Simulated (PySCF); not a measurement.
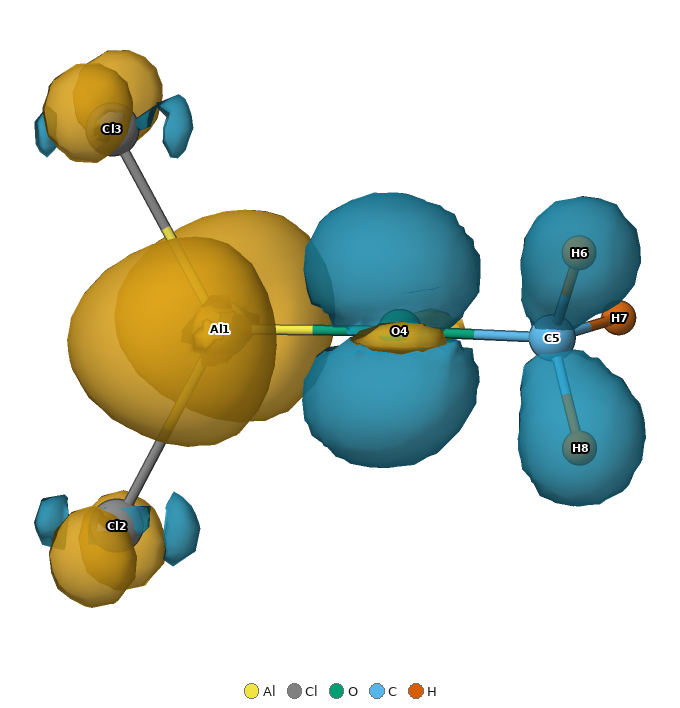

AlCl2(OMe) (CH3AlCl2O). Unrelaxed difference density of S₃ less the ground state (TDA singlet states), ±0.03 e/Å³; yellow: gain, teal: loss.

PySCF calculation, PBE/cc-pVDZ, gas phase; geometry: GFN2-xTB. No frequency check shows the geometry to be a minimum. GFN2-xTB bond lengths at metals and heavier atoms can be off by up to 0.1 Å and shapes distorted, which carries into these values. Without diffuse functions Rydberg states are missing, so the states' numbers hold for this basis only.

Coordinates in Å:

```
Al1     -0.1369    0.0012   -0.0001
Cl2     -1.0629   -1.8038    0.0005
Cl3     -1.1468    1.7589    0.0006
O4       1.5080    0.0467   -0.0066
C5       2.9081    0.0419    0.0033
H6       3.2779    0.8890    0.5842
H7       3.2806    0.1192   -1.0196
H8       3.2734   -0.8858    0.4499
```

Question: How does the charge move on excitation?

Answer: 0.87 e is displaced in all, of which about 0.7 e passes between atoms: O4 (0.49 e) and C5 (0.10 e) lose electrons and Al1 (0.56 e) and Cl3 (0.07 e) gain them. The state: 5.71 eV (217 nm), f = 0.001 (very weak); the leading pair carries 100 %; hole on O4 (57 %), C5 (12 %) and H8 (7 %), electron on Al1 (62 %), Cl2 and Cl3 (13 % each) and O4 (8 %); their centroids lie 1.7 Å apart; S₂ lies within 0.1 eV of it.

Cost: the PySCF run behind this (8 atoms in its input) took 69 s of wall time on one thread of Arm Neoverse V1. The host was shared, so the time is rough.
